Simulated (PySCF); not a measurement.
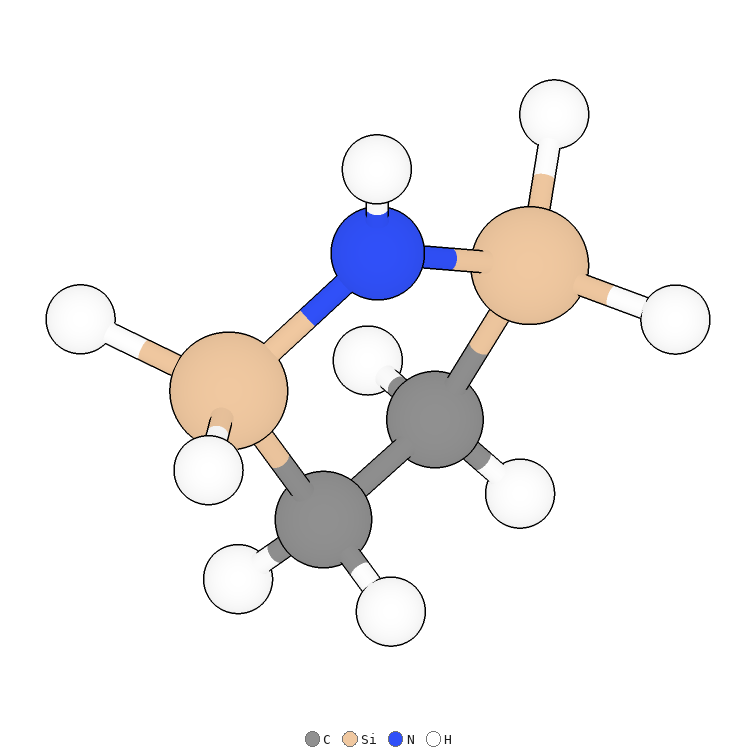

Source: calculation with PySCF.

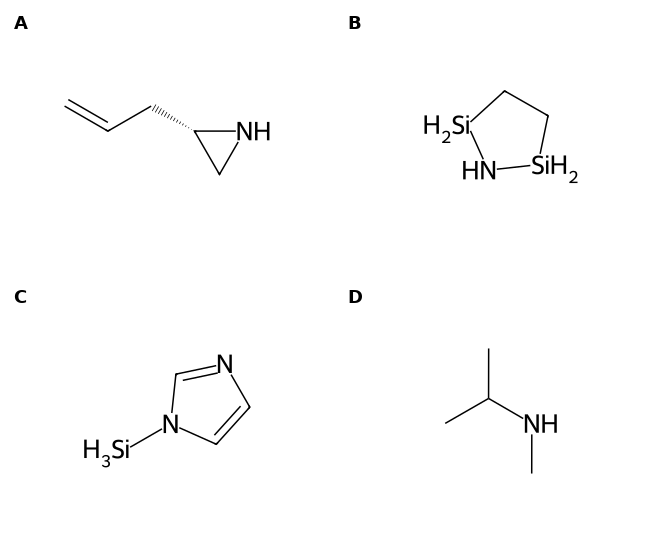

### Which structural formula matches the 3D model?

B, `C1C[SiH2]N[SiH2]1`.

Cost: 4 timed runs behind this (inputs of 12 to 16 atoms) took 12 to 16 s of wall time each, on one thread (processor not recorded).
